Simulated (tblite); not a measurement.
**C₁₀H₈S: geometry relaxation**

- system: C₁₀H₈S
- method: GFN2-xTB geometry optimisation, gas phase (tblite 0.8.0)

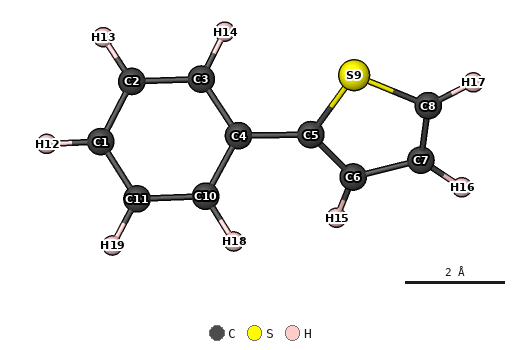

The starting structure (ball-and-stick view, seen on its broad side; atoms are numbered from 1 in the order of the input). Bond lengths as drawn: C–C 1.38 to 1.47 Å, C–H 1.07 to 1.10 Å and C–S 1.70 to 1.72 Å.

Input file
```
{"job": {"xc": "GFN2-xTB", "basis": "xTB", "kind": "relax"}, "charge": 0, "multiplicity": 1}
C     -3.058100     0.808300     0.287400
C     -2.187000     1.712400    -0.316200
C     -0.811100     1.398700    -0.379400
C     -0.326200     0.204500     0.128900
C      1.099000    -0.151200     0.062700
C      1.670300    -1.355900    -0.308900
C      3.100100    -1.323100    -0.255900
C      3.578200    -0.096200     0.161700
S      2.310300     0.998500     0.474700
C     -1.234800    -0.698800     0.732900
C     -2.595000    -0.393600     0.803900
H     -4.129100     1.046800     0.350000
H     -2.555100     2.647300    -0.703900
H     -0.147300     2.112100    -0.865700
H      1.095200    -2.212800    -0.605300
H      3.739400    -2.160600    -0.488400
H      4.602500     0.205900     0.292300
H     -0.880800    -1.643700     1.147000
H     -3.280300    -1.089300     1.277800
```

The first line tells a small driver script what to run in tblite; the rest is the geometry in Å.

Run as:
```bash
OMP_NUM_THREADS=1 python <driver script> task.json out
```

Log
```
step      E/eV     max force
  0    -781.02534    1.282
  1    -781.08430    0.587
  2    -781.10287    0.286
  3    -781.11391    0.232
  4    -781.11960    0.208
  5    -781.12289    0.134
  6    -781.12517    0.142
  7    -781.12755    0.119
  8    -781.12954    0.091
  9    -781.13086    0.080
 10    -781.13176    0.090
 11    -781.13256    0.078
 12    -781.13328    0.077
 13    -781.13383    0.052
 14    -781.13425    0.056
 15    -781.13468    0.064
 16    -781.13518    0.056
 17    -781.13570    0.049
 18    -781.13615    0.057
 19    -781.13661    0.076
 20    -781.13727    0.097
 21    -781.13842    0.111
 22    -781.14045    0.123
 23    -781.14383    0.144
 24    -781.14837    0.168
 25    -781.15288    0.206
 26    -781.15773    0.219
 27    -781.16113    0.148
 28    -781.16339    0.114
 29    -781.16508    0.152
 30    -781.16699    0.144
 31    -781.16975    0.105
 32    -781.17110    0.075
 33    -781.17227    0.074
 34    -781.17335    0.074
 35    -781.17462    0.092
 36    -781.17548    0.157
 37    -781.17673    0.070
 38    -781.17749    0.065
 39    -781.17817    0.057
 40    -781.17881    0.053
 41    -781.17931    0.042
 42    -781.17956    0.029
 43    -781.17956    0.029
 44    -781.17963    0.026
 45    -781.17985    0.018
 46    -781.17989    0.018
 47    -781.17995    0.017
 48    -781.18000    0.015
 49    -781.18004    0.016
 50    -781.18009    0.022
 51    -781.18013    0.022
 52    -781.18016    0.016
 53    -781.18020    0.016
 54    -781.18023    0.014
 55    -781.18027    0.018
 56    -781.18031    0.018
 57    -781.18036    0.016
 58    -781.18040    0.017
 59    -781.18044    0.014
 60    -781.18047    0.015
 61    -781.18050    0.015
 62    -781.18052    0.012
 63    -781.18054    0.012
 64    -781.18056    0.011
 65    -781.18057    0.010
 66    -781.18058    0.008
 67    -781.18059    0.007
 68    -781.18060    0.008
 69    -781.18060    0.008
 70    -781.18061    0.007
 71    -781.18061    0.006
 72    -781.18062    0.006
 73    -781.18062    0.005
 74    -781.18063    0.005
 75    -781.18063    0.005
 76    -781.18064    0.006
 77    -781.18064    0.005
 78    -781.18064    0.005
 79    -781.18065    0.006
 80    -781.18066    0.009
 81    -781.18067    0.009
 82    -781.18067    0.006
 83    -781.18068    0.006
 84    -781.18069    0.006
 85    -781.18069    0.009
 86    -781.18070    0.008
 87    -781.18070    0.005
 88    -781.18071    0.004
 89    -781.18071    0.005
 90    -781.18071    0.005
 91    -781.18072    0.004
```

Trajectory as extended XYZ (Å, eV, eV/Å), 12 frames, from step=0 to step=91
```
19
Properties=species:S:1:pos:R:3:forces:R:3 step=0 energy=-781.02534
C    -3.0581    0.8083    0.2874   -0.3450   0.3840  -0.1760
C    -2.1870    1.7124   -0.3162    0.8350  -0.8700   0.4350
C    -0.8111    1.3987   -0.3794   -0.9750   0.6480  -0.2120
C    -0.3262    0.2045    0.1289   -0.2160  -0.8220   0.4000
C     1.0990   -0.1512    0.0627   -0.1850  -0.7420  -0.3270
C     1.6703   -1.3559   -0.3089    0.5760   0.7540   0.3710
C     3.1001   -1.3231   -0.2559   -0.4500   0.7940   0.3220
C     3.5782   -0.0962    0.1617   -0.2050  -1.1880  -0.4080
S     2.3103    0.9985    0.4747    0.0390   0.5790   0.0890
C    -1.2348   -0.6988    0.7329   -0.1840   0.2760  -0.2190
C    -2.5950   -0.3936    0.8039    0.7100  -0.0200  -0.0520
H    -4.1291    1.0468    0.3500    0.5480  -0.1100  -0.0380
H    -2.5551    2.6473   -0.7039    0.0490   0.0050  -0.0580
H    -0.1473    2.1121   -0.8657   -0.0430  -0.2480   0.1930
H     1.0952   -2.2128   -0.6053    0.0230  -0.0090  -0.0270
H     3.7394   -2.1606   -0.4884   -0.1410   0.1180  -0.0180
H     4.6025    0.2059    0.2923   -0.1670  -0.0340  -0.0060
H    -0.8808   -1.6437    1.1470   -0.0030   0.3580  -0.1620
H    -3.2803   -1.0893    1.2778    0.1330   0.1290  -0.1080
19
Properties=species:S:1:pos:R:3:forces:R:3 step=8 energy=-781.12954
C    -3.0514    0.8078    0.2879    0.0420  -0.0720   0.0080
C    -2.1634    1.6929   -0.2985   -0.0520   0.0500  -0.0330
C    -0.8180    1.3895   -0.3751    0.0380   0.0050   0.0020
C    -0.3307    0.1835    0.1248   -0.0680   0.0330   0.0380
C     1.0863   -0.1475    0.0541   -0.0780  -0.0460  -0.0120
C     1.6630   -1.3371   -0.2866    0.0070  -0.0690  -0.0300
C     3.0729   -1.3077   -0.2374    0.0240  -0.0170  -0.0150
C     3.5546   -0.1019    0.1563    0.0330  -0.0130  -0.0170
S     2.2972    1.0313    0.4558    0.0400   0.0340  -0.0310
C    -1.2320   -0.7009    0.7156   -0.0090  -0.0660   0.0310
C    -2.5762   -0.3896    0.7984   -0.0430   0.0040  -0.0120
H    -4.1039    1.0468    0.3460    0.0460  -0.0040   0.0090
H    -2.5272    2.6259   -0.7029    0.0260   0.0260  -0.0010
H    -0.1362    2.0852   -0.8387    0.0710   0.0410  -0.0050
H     1.1067   -2.2036   -0.6011   -0.0430   0.0500   0.0530
H     3.6995   -2.1467   -0.4921   -0.0520   0.0490   0.0430
H     4.5778    0.1905    0.2873   -0.0260   0.0410   0.0020
H    -0.8680   -1.6274    1.1342    0.0180  -0.0310  -0.0250
H    -3.2609   -1.0816    1.2677    0.0270  -0.0150  -0.0050
19
Properties=species:S:1:pos:R:3:forces:R:3 step=16 energy=-781.13518
C    -3.0382    0.8025    0.2828   -0.0210  -0.0110   0.0300
C    -2.1551    1.6959   -0.3010   -0.0390   0.0040   0.0190
C    -0.8098    1.3931   -0.3692    0.0080   0.0040   0.0050
C    -0.3341    0.1831    0.1295   -0.0150   0.0060   0.0050
C     1.0794   -0.1446    0.0541    0.0040  -0.0310  -0.0140
C     1.6529   -1.3367   -0.2807    0.0300  -0.0410   0.0090
C     3.0630   -1.3062   -0.2366    0.0290  -0.0090   0.0150
C     3.5465   -0.0963    0.1443    0.0050   0.0130  -0.0100
S     2.2897    1.0416    0.4302    0.0510   0.0230  -0.0060
C    -1.2297   -0.7113    0.7126   -0.0040  -0.0250  -0.0120
C    -2.5728   -0.3985    0.7937   -0.0170   0.0110  -0.0120
H    -4.0880    1.0444    0.3487   -0.0290   0.0080  -0.0130
H    -2.5171    2.6320   -0.7013    0.0040  -0.0110   0.0130
H    -0.1146    2.0844   -0.8211    0.0180   0.0390  -0.0040
H     1.0825   -2.1996   -0.5768    0.0080   0.0010   0.0290
H     3.6876   -2.1493   -0.4772   -0.0220   0.0220   0.0210
H     4.5661    0.2070    0.2824   -0.0240  -0.0130  -0.0360
H    -0.8600   -1.6414    1.1183   -0.0020  -0.0120  -0.0060
H    -3.2581   -1.0908    1.2631    0.0150   0.0230  -0.0330
19
Properties=species:S:1:pos:R:3:forces:R:3 step=24 energy=-781.14837
C    -3.0412    0.8103    0.2896    0.0600  -0.0930  -0.0980
C    -2.1433    1.7181   -0.2470   -0.0760   0.0320  -0.0670
C    -0.7959    1.4243   -0.3113   -0.0230  -0.0390   0.0370
C    -0.3311    0.1857    0.1295    0.0330  -0.0080  -0.0180
C     1.0779   -0.1429    0.0475    0.0830   0.0080   0.0400
C     1.6512   -1.3600   -0.1867    0.0040  -0.0090  -0.0010
C     3.0612   -1.3209   -0.1845    0.0530   0.0330  -0.0220
C     3.5514   -0.0763    0.0585   -0.0380  -0.0520   0.0130
S     2.2949    1.0725    0.2833    0.0330   0.1220  -0.0230
C    -1.2371   -0.7418    0.6472    0.0290   0.1070   0.0600
C    -2.5755   -0.4141    0.7411   -0.0640  -0.0640   0.0080
H    -4.0979    1.0407    0.3299    0.1070   0.0080   0.0430
H    -2.5049    2.6525   -0.6416   -0.0140   0.1640   0.0330
H    -0.0958    2.1460   -0.7149   -0.0610  -0.0880   0.0310
H     1.0606   -2.2365   -0.3862    0.1070  -0.0650   0.0110
H     3.6870   -2.1773   -0.3629   -0.0190  -0.0200   0.0080
H     4.5726    0.2501    0.1282   -0.0800  -0.0690  -0.0240
H    -0.8780   -1.6980    1.0088   -0.0610   0.1170  -0.0610
H    -3.2661   -1.1231    1.1671   -0.0730  -0.0850   0.0290
19
Properties=species:S:1:pos:R:3:forces:R:3 step=33 energy=-781.17227
C    -3.0505    0.8043    0.2598    0.0300   0.0070   0.0240
C    -2.1416    1.7511   -0.1841   -0.0080   0.0340   0.0440
C    -0.7920    1.4605   -0.2268   -0.0070  -0.0130   0.0100
C    -0.3277    0.1952    0.1350    0.0060  -0.0380  -0.0630
C     1.0808   -0.1374    0.0495    0.0250  -0.0330  -0.0010
C     1.6622   -1.3738   -0.0356    0.0260  -0.0360   0.0020
C     3.0687   -1.3318   -0.1093    0.0170   0.0290   0.0030
C     3.5538   -0.0639   -0.0777   -0.0070   0.0100  -0.0130
S     2.3004    1.1054    0.0354    0.0010  -0.0250  -0.0110
C    -1.2535   -0.7588    0.5629   -0.0030  -0.0030  -0.0130
C    -2.5961   -0.4470    0.6424   -0.0150  -0.0200  -0.0080
H    -4.1031    1.0414    0.3168    0.0290  -0.0050  -0.0240
H    -2.4872    2.7257   -0.4938   -0.0070   0.0380   0.0150
H    -0.0864    2.2138   -0.5493   -0.0070  -0.0400  -0.0200
H     1.1137   -2.2981   -0.0732   -0.0490   0.0390   0.0220
H     3.6850   -2.2122   -0.1804   -0.0050   0.0600  -0.0060
H     4.5719    0.2687   -0.1231    0.0030  -0.0190   0.0130
H    -0.9163   -1.7463    0.8399    0.0060   0.0340   0.0520
H    -3.2919   -1.1875    1.0073   -0.0360  -0.0220  -0.0260
19
Properties=species:S:1:pos:R:3:forces:R:3 step=41 energy=-781.17931
C    -3.0501    0.8062    0.2528    0.0090   0.0120  -0.0130
C    -2.1335    1.7745   -0.1234    0.0180  -0.0120  -0.0150
C    -0.7875    1.4706   -0.1857    0.0170  -0.0180   0.0120
C    -0.3305    0.1871    0.1208    0.0200  -0.0110   0.0110
C     1.0793   -0.1432    0.0370    0.0120   0.0140   0.0040
C     1.6735   -1.3771    0.0508   -0.0310   0.0050  -0.0120
C     3.0762   -1.3291   -0.0667   -0.0140   0.0060   0.0070
C     3.5484   -0.0598   -0.1631   -0.0040  -0.0210   0.0190
S     2.2879    1.1037   -0.1166   -0.0280  -0.0100  -0.0140
C    -1.2647   -0.7767    0.5094    0.0150   0.0170   0.0350
C    -2.6084   -0.4665    0.5753    0.0010   0.0080   0.0000
H    -4.1024    1.0428    0.2975   -0.0110   0.0050   0.0080
H    -2.4709    2.7697   -0.3748    0.0100  -0.0060   0.0170
H    -0.0729    2.2291   -0.4739   -0.0160  -0.0130  -0.0160
H     1.1256   -2.2993    0.1253    0.0130   0.0020  -0.0070
H     3.7025   -2.2037   -0.0803    0.0040   0.0130   0.0040
H     4.5644    0.2676   -0.2553    0.0130   0.0200  -0.0100
H    -0.9301   -1.7658    0.7822   -0.0230  -0.0030  -0.0220
H    -3.3168   -1.2210    0.8844   -0.0040  -0.0090  -0.0080
19
Properties=species:S:1:pos:R:3:forces:R:3 step=49 energy=-781.18004
C    -3.0499    0.8072    0.2524    0.0040   0.0110   0.0100
C    -2.1307    1.7740   -0.1208    0.0040   0.0070   0.0030
C    -0.7855    1.4686   -0.1830    0.0000  -0.0020   0.0050
C    -0.3293    0.1858    0.1254    0.0020  -0.0070  -0.0140
C     1.0793   -0.1439    0.0375    0.0050  -0.0050   0.0010
C     1.6732   -1.3776    0.0536    0.0050   0.0020   0.0020
C     3.0762   -1.3277   -0.0636   -0.0050  -0.0030   0.0030
C     3.5474   -0.0584   -0.1646   -0.0030  -0.0070  -0.0050
S     2.2847    1.1035   -0.1272   -0.0060  -0.0050   0.0050
C    -1.2652   -0.7764    0.5126   -0.0020  -0.0030  -0.0030
C    -2.6090   -0.4659    0.5735   -0.0070   0.0000  -0.0040
H    -4.1021    1.0453    0.2976    0.0000   0.0030   0.0010
H    -2.4649    2.7713   -0.3660    0.0000   0.0040  -0.0040
H    -0.0730    2.2263   -0.4773    0.0020  -0.0090  -0.0040
H     1.1273   -2.3007    0.1316    0.0110   0.0100  -0.0020
H     3.7041   -2.2012   -0.0731    0.0030   0.0110   0.0030
H     4.5624    0.2718   -0.2631   -0.0020   0.0050   0.0000
H    -0.9369   -1.7699    0.7752    0.0020  -0.0050   0.0020
H    -3.3178   -1.2229    0.8751   -0.0120  -0.0060   0.0010
19
Properties=species:S:1:pos:R:3:forces:R:3 step=57 energy=-781.18036
C    -3.0490    0.8114    0.2578    0.0000   0.0000  -0.0090
C    -2.1276    1.7753   -0.1174    0.0000   0.0000  -0.0110
C    -0.7840    1.4642   -0.1837   -0.0050   0.0020  -0.0080
C    -0.3314    0.1800    0.1234    0.0090   0.0070   0.0050
C     1.0778   -0.1477    0.0373    0.0060  -0.0060  -0.0070
C     1.6753   -1.3795    0.0539    0.0090   0.0010   0.0030
C     3.0784   -1.3250   -0.0616   -0.0020  -0.0030  -0.0040
C     3.5462   -0.0547   -0.1657   -0.0080  -0.0060   0.0090
S     2.2803    1.1033   -0.1265   -0.0150  -0.0040  -0.0030
C    -1.2693   -0.7800    0.5113    0.0040   0.0040  -0.0050
C    -2.6122   -0.4647    0.5737    0.0010  -0.0030   0.0000
H    -4.1007    1.0519    0.3024    0.0030   0.0040   0.0090
H    -2.4594    2.7729   -0.3654    0.0020   0.0040   0.0070
H    -0.0693    2.2171   -0.4845   -0.0010   0.0010   0.0050
H     1.1316   -2.3041    0.1296    0.0120   0.0100   0.0040
H     3.7098   -2.1957   -0.0679    0.0030   0.0000  -0.0030
H     4.5600    0.2792   -0.2650   -0.0040   0.0000   0.0030
H    -0.9421   -1.7744    0.7722   -0.0070  -0.0040   0.0000
H    -3.3241   -1.2203    0.8718   -0.0080  -0.0040   0.0070
19
Properties=species:S:1:pos:R:3:forces:R:3 step=66 energy=-781.18058
C    -3.0485    0.8140    0.2586   -0.0020  -0.0010   0.0040
C    -2.1255    1.7754   -0.1188   -0.0020   0.0010   0.0030
C    -0.7832    1.4603   -0.1878    0.0000  -0.0010   0.0000
C    -0.3331    0.1750    0.1196    0.0060   0.0020   0.0010
C     1.0764   -0.1523    0.0350    0.0020  -0.0030  -0.0050
C     1.6782   -1.3819    0.0546    0.0030  -0.0020   0.0020
C     3.0812   -1.3232   -0.0601   -0.0010   0.0010  -0.0010
C     3.5442   -0.0513   -0.1640    0.0010   0.0000  -0.0010
S     2.2746    1.1026   -0.1288   -0.0030  -0.0070  -0.0010
C    -1.2731   -0.7830    0.5076    0.0050   0.0020  -0.0060
C    -2.6152   -0.4638    0.5723    0.0020   0.0000   0.0020
H    -4.0986    1.0593    0.3116   -0.0040   0.0010  -0.0020
H    -2.4541    2.7752   -0.3616    0.0000   0.0010  -0.0010
H    -0.0667    2.2122   -0.4872   -0.0020  -0.0020   0.0010
H     1.1384   -2.3083    0.1324    0.0010   0.0040   0.0020
H     3.7165   -2.1913   -0.0665   -0.0050   0.0030   0.0020
H     4.5568    0.2862   -0.2632    0.0000   0.0000   0.0030
H    -0.9492   -1.7787    0.7688    0.0000   0.0010  -0.0050
H    -3.3289   -1.2170    0.8730   -0.0010   0.0000   0.0020
19
Properties=species:S:1:pos:R:3:forces:R:3 step=74 energy=-781.18063
C    -3.0488    0.8150    0.2607    0.0010  -0.0020  -0.0020
C    -2.1254    1.7756   -0.1178    0.0000   0.0020   0.0010
C    -0.7833    1.4598   -0.1881    0.0000   0.0010  -0.0030
C    -0.3333    0.1740    0.1174    0.0010   0.0020   0.0010
C     1.0761   -0.1537    0.0322    0.0000   0.0010   0.0010
C     1.6791   -1.3827    0.0547   -0.0020   0.0010  -0.0010
C     3.0820   -1.3229   -0.0596   -0.0030   0.0000   0.0040
C     3.5441   -0.0506   -0.1638    0.0010  -0.0020  -0.0010
S     2.2733    1.1019   -0.1318    0.0000  -0.0030  -0.0020
C    -1.2738   -0.7834    0.5051    0.0020  -0.0010  -0.0020
C    -2.6155   -0.4631    0.5731    0.0010  -0.0020   0.0010
H    -4.0990    1.0607    0.3133    0.0020   0.0000   0.0030
H    -2.4533    2.7756   -0.3609   -0.0020   0.0020   0.0000
H    -0.0670    2.2115   -0.4878    0.0000   0.0010   0.0000
H     1.1402   -2.3093    0.1354    0.0000   0.0010  -0.0020
H     3.7173   -2.1910   -0.0648    0.0000   0.0030   0.0030
H     4.5565    0.2879   -0.2603    0.0020  -0.0010  -0.0010
H    -0.9504   -1.7799    0.7634   -0.0010  -0.0030  -0.0010
H    -3.3289   -1.2160    0.8751   -0.0020  -0.0020   0.0010
19
Properties=species:S:1:pos:R:3:forces:R:3 step=82 energy=-781.18067
C    -3.0480    0.8153    0.2632   -0.0030   0.0010  -0.0040
C    -2.1255    1.7762   -0.1169    0.0020   0.0000   0.0030
C    -0.7835    1.4602   -0.1892   -0.0020  -0.0020  -0.0020
C    -0.3337    0.1737    0.1141    0.0020   0.0020  -0.0020
C     1.0757   -0.1539    0.0287    0.0020   0.0020   0.0000
C     1.6789   -1.3827    0.0553   -0.0010   0.0030  -0.0030
C     3.0820   -1.3225   -0.0565   -0.0010  -0.0040   0.0030
C     3.5442   -0.0506   -0.1638   -0.0010  -0.0030   0.0000
S     2.2730    1.1015   -0.1376   -0.0040   0.0020   0.0000
C    -1.2738   -0.7846    0.5010    0.0000   0.0010  -0.0020
C    -2.6150   -0.4636    0.5730    0.0000   0.0030   0.0010
H    -4.0978    1.0614    0.3189   -0.0030   0.0010   0.0030
H    -2.4546    2.7763   -0.3587    0.0030  -0.0030   0.0020
H    -0.0671    2.2121   -0.4885   -0.0020  -0.0010   0.0000
H     1.1401   -2.3093    0.1367    0.0020   0.0020   0.0010
H     3.7180   -2.1897   -0.0573    0.0020  -0.0050   0.0020
H     4.5570    0.2871   -0.2590    0.0010   0.0020  -0.0020
H    -0.9510   -1.7823    0.7553    0.0020   0.0010   0.0020
H    -3.3289   -1.2154    0.8768    0.0010  -0.0050  -0.0030
19
Properties=species:S:1:pos:R:3:forces:R:3 step=91 energy=-781.18072
C    -3.0483    0.8157    0.2657    0.0010   0.0010  -0.0020
C    -2.1260    1.7766   -0.1152    0.0020   0.0010   0.0030
C    -0.7843    1.4603   -0.1911    0.0010   0.0000   0.0000
C    -0.3338    0.1736    0.1098    0.0010   0.0000   0.0000
C     1.0756   -0.1538    0.0248    0.0000   0.0000   0.0010
C     1.6789   -1.3824    0.0559    0.0000   0.0010   0.0010
C     3.0822   -1.3228   -0.0528   -0.0010  -0.0010   0.0000
C     3.5444   -0.0511   -0.1636   -0.0010   0.0000  -0.0010
S     2.2731    1.1011   -0.1432   -0.0040   0.0000  -0.0010
C    -1.2737   -0.7850    0.4965    0.0010   0.0000  -0.0010
C    -2.6147   -0.4639    0.5719    0.0010   0.0010   0.0010
H    -4.0977    1.0627    0.3258    0.0000  -0.0010   0.0000
H    -2.4543    2.7774   -0.3548   -0.0020  -0.0010   0.0030
H    -0.0683    2.2128   -0.4898   -0.0010   0.0000  -0.0020
H     1.1399   -2.3088    0.1390    0.0020   0.0010   0.0020
H     3.7180   -2.1903   -0.0485    0.0010  -0.0010  -0.0010
H     4.5570    0.2872   -0.2594    0.0010  -0.0010   0.0010
H    -0.9504   -1.7830    0.7491    0.0000   0.0000   0.0010
H    -3.3273   -1.2170    0.8755   -0.0010   0.0000  -0.0030
```

Summary

```json
{"quantity": "outcome", "value": "converged"}
{"quantity": "total energy", "value": "−781.1807 eV"}
{"quantity": "hardware", "value": "1 CPU thread, shared host"}
{"quantity": "wall time", "value": "0.77 s"}
{"quantity": "peak memory", "value": "0.18 GiB"}
```

Hardware: one thread of Arm Neoverse V1. The machine was shared with other jobs.
